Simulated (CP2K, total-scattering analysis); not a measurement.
**A molecular-dynamics model of CaF2 and its diffraction**

Aim: the structure of CaF2 at 300 K, and the X-ray and neutron patterns it would give.

Method: ab initio molecular dynamics with CP2K (PBE-D3(BJ), Gaussian and plane waves, DZVP-MOLOPT-SR basis, GTH potentials, 400 Ry, CSVR thermostat, no spin, fixed volume). Composition: Ca 33.3, F 66.7 atom %; 72 atoms. The average runs over 1.17 ps of 72 atoms, so shells between rare elements are rough. Mean temperature 298 K, largest m.s.d. 0.29 Å², energy drift -2 meV an atom (last third less first, no steady trend); the first quarter of the run is discarded. Preparation: a classical melt of ZrO2 with the elements renamed and the cell rescaled, then 0.2 ps at 2010 K with a cheaper basis (mean temperature of the first stage 2069 K), too short to forget the start in full. So short a stretch relaxes bonds and nearest shells but still remembers its start.

## The run

The step of 2 fs has to resolve the fastest vibration, that of the lightest atoms and stiffest bonds. The volume is fixed, since the run is too short for a cell to find its own. One k-point, Γ, is the usual economy for a cell of this size. Orbital transformation skips diagonalisation and needs a gap, which this system has. A dispersion term is added because semilocal functionals bind large anions and molecules too weakly, which shows as excess pressure at a given density.

Contents of md.inp:

```
&GLOBAL
  PROJECT md
  RUN_TYPE MD
  PRINT_LEVEL LOW
  WALLTIME 7551
&END GLOBAL
&FORCE_EVAL
  METHOD QUICKSTEP
  &DFT
    BASIS_SET_FILE_NAME BASIS_MOLOPT
    POTENTIAL_FILE_NAME GTH_POTENTIALS
    &MGRID
      CUTOFF 400
      REL_CUTOFF 40
    &END MGRID
    &QS
      EPS_DEFAULT 1.0E-10
      EXTRAPOLATION ASPC
      EXTRAPOLATION_ORDER 3
    &END QS
    &SCF
      SCF_GUESS ATOMIC
      EPS_SCF 5.0E-6
      IGNORE_CONVERGENCE_FAILURE
      MAX_SCF 30
      &OT
        MINIMIZER DIIS
        PRECONDITIONER FULL_SINGLE_INVERSE
      &END OT
      &OUTER_SCF
        MAX_SCF 6
        EPS_SCF 5.0E-6
      &END OUTER_SCF
      &PRINT
        &RESTART OFF
        &END RESTART
      &END PRINT
    &END SCF
    &XC
      &XC_FUNCTIONAL PBE
      &END XC_FUNCTIONAL
      &VDW_POTENTIAL
        POTENTIAL_TYPE PAIR_POTENTIAL
        &PAIR_POTENTIAL
          TYPE DFTD3(BJ)
          PARAMETER_FILE_NAME dftd3.dat
          REFERENCE_FUNCTIONAL PBE
        &END PAIR_POTENTIAL
      &END VDW_POTENTIAL
    &END XC
  &END DFT
  &SUBSYS
    &CELL
      ABC 10.7281 10.7281 10.7281
    &END CELL
    &COORD
      Ca 7.7698 7.0475 0.1902
      Ca 2.1495 0.9475 3.9089
      Ca 10.1005 6.6678 3.3325
      Ca 1.4676 10.2657 7.6485
[... 66 atom lines left out ...]
      F 5.4923 6.5255 0.9083
      F 3.4479 5.0358 1.7623
    &END COORD
    &KIND Ca
      BASIS_SET DZVP-MOLOPT-SR-GTH
      POTENTIAL GTH-PBE-q10
    &END KIND
    &KIND F
      BASIS_SET DZVP-MOLOPT-SR-GTH
      POTENTIAL GTH-PBE-q7
    &END KIND
  &END SUBSYS
  STRESS_TENSOR NONE
&END FORCE_EVAL
&MOTION
  &MD
    ENSEMBLE NVT
    STEPS 6000
    TIMESTEP 2
    TEMPERATURE 300
    &THERMOSTAT
      TYPE CSVR
      &CSVR
        TIMECON 30
      &END CSVR
    &END THERMOSTAT
  &END MD
  &PRINT
    &RESTART OFF
    &END RESTART
    &RESTART_HISTORY OFF
    &END RESTART_HISTORY
  &END PRINT
&END MOTION
```

```console
$ OMP_NUM_THREADS=1 mpirun -n 4 cp2k.psmp -i md.inp
```

```text
[a thinned log: between the lines shown up to 5 are left out unmarked, longer gaps are marked]
DBCSR| CPU Multiplication driver                                           BLAS (U)
 DBCSR| Multrec recursion limit                                              512 (U)
 DBCSR| Multiplication stack size                                           1000 (D)
 DBCSR| Maximum elements for images                                    UNLIMITED (U)
 DBCSR| Multiplicative factor virtual images                                   1 (U)
 DBCSR| Use multiplication densification                                       T (D)
 DBCSR| Multiplication size stacks                                             3 (U)
 DBCSR| Use memory pool for CPU allocation                                     F (U)
 DBCSR| Number of 3D layers                                               SINGLE (U)
 DBCSR| Use MPI memory allocation                                              F (U)
 DBCSR| Use RMA algorithm                                                      F (U)
 DBCSR| Use Communication thread                                               T (U)
 DBCSR| Communication thread load                                             87 (D)
 DBCSR| MPI: My process id                                                     0
[... 16 lines left out ...]
 GLOBAL| Cholesky decomposition library                                ScaLAPACK
[... 29 lines left out ...]
 **     #######   #####   ##   #####  ##  ##  ####    ##    #####   ##        **
[... 29 lines left out ...]
                        eps_scf:                                        5.00E-06
[... 29 lines left out ...]
 ROT| Eigenvalues      2.22339635174E+08   2.32778419967E+08   2.42449032632E+08
[... 29 lines left out ...]
 Number of occupied orbitals:                                                288
[... 29 lines left out ...]
     9 OT DIIS     0.80E-01    1.6     0.00307286     -2049.4170551050 -1.03E+00
[... 29 lines left out ...]
  Overlap energy of the core charge distribution:               0.00000000000000
[... 29 lines left out ...]
     6 OT DIIS     0.80E-01    1.6     0.00022069     -2050.8496095485 -7.04E-04
[... 29 lines left out ...]

[... 29 lines left out ...]
                                         safer DIIS on
[... 29 lines left out ...]
  Dispersion energy:                                           -0.32850270421607
[... 29 lines left out ...]
 Number of occupied orbitals:                                                288
[... 29 lines left out ...]
  Electronic density on regular grids:       -576.0000003401       -0.0000003401
[... 29 lines left out ...]
 MD| ***************************************************************************
[... 9 lines left out ...]
 MD| ---------------------------------------------------------------------------
 MD|                                          Instantaneous             Averages
 MD| CPU time per MD step [s]                      9.754550             9.751870
 MD| Energy drift per atom [K]          -0.130492552575E+02  -0.104113359084E+02
 MD| Potential energy [hartree]         -0.205141492721E+04  -0.205139595852E+04
 MD| Kinetic energy [hartree]            0.100735661599E+00   0.110706270864E+00
 MD| Temperature [K]                             298.683268           328.246326
 MD| ***************************************************************************
 MD| Estimated peak process memory after this step [MiB]                     602

 ----------------------------
```

Time and hardware: 2.1 h on 4 threads of Arm Neoverse V1, on a shared host, peak memory 2.2 GiB.

## Analysis

S(Q) is the Faber–Ziman total, Σ ci cj fi fj (Sij − 1)/⟨f⟩² + 1. Below 4 Å⁻¹ the partials are summed on the cell's own reciprocal vectors (from 0.59 Å⁻¹) and folded with a Gaussian of σ = 0.13 Å⁻¹; above it they are transforms of g(r) out to 7.3 Å, tapered over the last 40 %. The fold lowers sharp peaks, and with so few vectors their positions are good to about 0.1 Å⁻¹. X-rays take neutral-atom form factors, neutrons coherent lengths (Ca 4.7, F 5.654 fm). G(r) = 4πrρ₀[g(r) − 1] carries the resolution of a Lorch-windowed transform up to 20 Å⁻¹. The patterns are simulated, not measured. The cell is small: beyond half the box only the part of each shell inside it is counted, and low-Q values rest on few vectors. It is averaged over 146 frames.

| T (K) | state | density (g/cm³) | first clear X-ray maximum (Å⁻¹) | its height (X-ray) | first clear neutron maximum (Å⁻¹) | its height (neutron) | Ca–F (Å) | F around Ca | F–F (Å) | held | D over the elements, rough (10⁻⁹ m²/s) |
| --- | --- | --- | --- | --- | --- | --- | --- | --- | --- | --- | --- |
| 300 | rigid | 2.520 | 1.78 | 0.93 | 3.07 | 1.38 | 2.29 | 6.43 | 3.01 | volume | - |

X-ray S(Q):

```tsv
Q (Å⁻¹)	300 K
0.8	-0.03
1.1	0.08
1.4	0.23
1.7	0.89
2.0	0.61
2.3	0.45
2.6	0.77
2.9	1.22
3.2	1.49
3.5	1.54
3.8	1.18
4.1	0.84
4.4	0.66
4.7	0.67
5.0	0.84
5.3	1.05
5.6	1.14
5.9	1.14
6.2	1.13
6.5	1.10
6.8	1.01
7.1	0.90
7.4	0.86
7.7	0.89
8.0	0.95
8.3	1.03
8.6	1.11
8.9	1.12
```

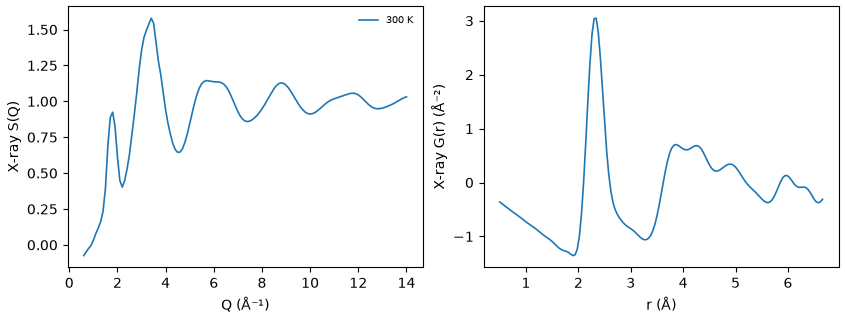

S(Q) and G(r) at each stop.

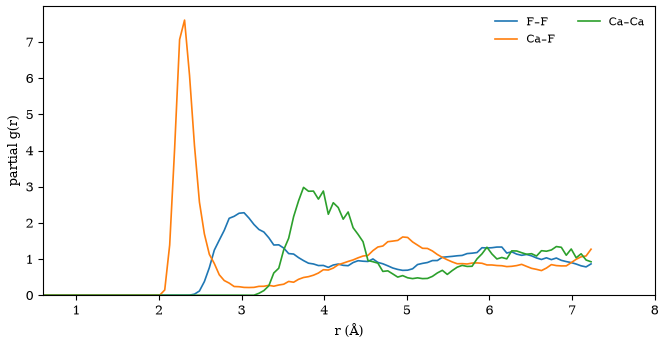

Partial pair functions at the last stop.

At 300 K the maxima of S(Q), Q in Å⁻¹ (height), are X-ray: 1.78 (0.93), 3.42 (1.58), 5.72 (1.14), 8.81 (1.13); neutron: 3.07 (1.38), 6.19 (1.13), 8.78 (1.11), 11.59 (1.05). Weak or low-Q maxima rest on few vectors and may or may not be a real pre-peak: neutron 1.69 (0.40). Its shells:

```csv
pair,first peak (Å),g there,first minimum (Å),g there,neighbours,X-ray weight (f = Z),neutron weight
Ca–F,2.29,7.6,3.08,0.22,"6.4 F per Ca, 3.2 Ca per F",0.50,0.41
F–F,3.01,2.3,4.04,0.81,10.8,0.22,0.50
Ca–Ca,3.74,3.0,5.16,0.46,11.2,0.28,0.09
```

Bonded neighbours (only these pairs count: cutoffs Ca–F 3.08 Å): Ca: 5 3.1 %, 6 52 %, 7 42 %, 8 2.2 %; F: 2 5.6 %, 3 67 %, 4 27 %. F–Ca–F peak at 76° and Ca–F–Ca peak at 104°. These counts come from 15 frames.

The tapered transform alone would put 1.58 at the X-ray maximum of 3.42 Å⁻¹, where the reciprocal vectors give 1.58; the two routes agree.

**Reading.** The first Ca–F shell holds 6.4 F at 2.29 Å. The first F–F shell holds 10.8 F at 3.01 Å, with no empty gap behind it. In Bhatia–Thornton form S_CC/(c₁c₂) peaks at 2.10 Å⁻¹ with 2.93, the mark of chemical order: unlike neighbours are preferred. Unlike atoms are nearest: the pair functions peak at 2.29 Å (Ca–F) and 3.01 Å (F–F). The ratio of these peaks, 1.31 (±0.04), compares with 1.73 for a triangle, 1.63 for a tetrahedron and 1.41 for an octahedron, and Ca has 6.4 anions. The weights that differ most between the probes (X-ray, neutron): F–F 0.22 and 0.50, Ca–Ca 0.28 and 0.09 and Ca–F 0.50 and 0.41. It is one small sample quenched within picoseconds, so it is less relaxed than a real glass or film.

[Logs are printed without paths, hosts, clocks, repeated set-up lines and the standing remarks that a program may print on its own settings, such as how far it seeks lower states.]
